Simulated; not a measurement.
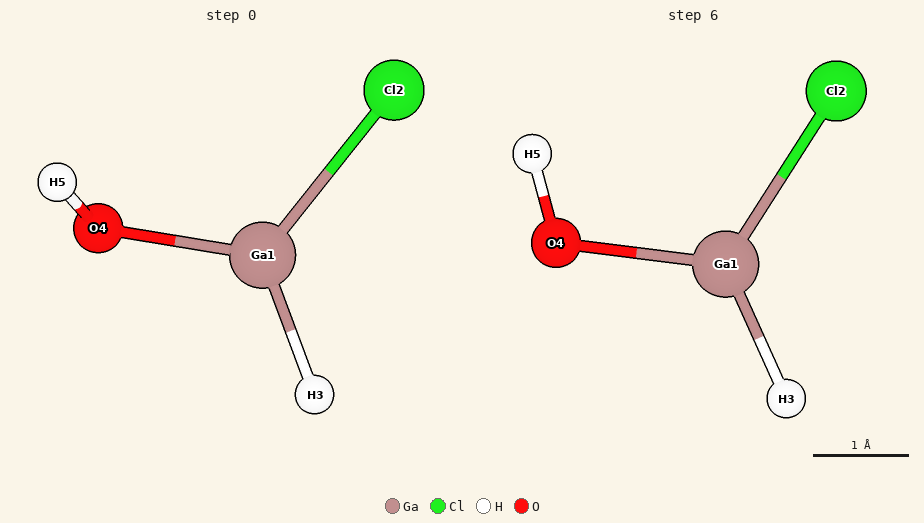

The structure of GaH2OCl before (left) and after (right) a relaxation, at one scale.

A ball-and-stick model, seen face on.

The run prepares the start of a later molecular dynamics calculation, from a guessed geometry.

Computed with RKS revPBE-D4/def2-SVP. Settings: no spin polarisation; force threshold 0.02 eV/Å; at most 40 steps.

Question: What changed between the two?

Answer: After 6 geometry steps the energy has fallen by 24.7 kJ/mol. The largest force component goes from 1.4 to 0.015 eV/Å. H5 moves most after the best rigid fit: 0.46 Å. Largest moves by element: H 0.46 Å, O 0.40 Å, Cl 0.21 Å, Ga 0.12 Å. Near-neighbour distances that change, for instance: Ga1–Cl2 2.240 → 2.177 Å, O4–H5 1.010 → 0.976 Å, Ga1–H3 1.570 → 1.557 Å, Ga1–O4 1.790 → 1.800 Å. Bond angles that change, for instance: Cl2–Ga1–O4 120.0° → 115.5°, Cl2–Ga1–H3 120.0° → 123.4°, Ga1–O4–H5 109.5° → 111.8°. Among other motions, groups turn about Ga1–O4 by about 65°.

Run time: the revPBE-D4/def2-SVP relaxation behind this (5 atoms in its input) needed 14 s of wall time on one thread of Arm Neoverse V1, with a peak memory of 0.12 GiB. The host was shared, so the time is rough. The program was a development build.
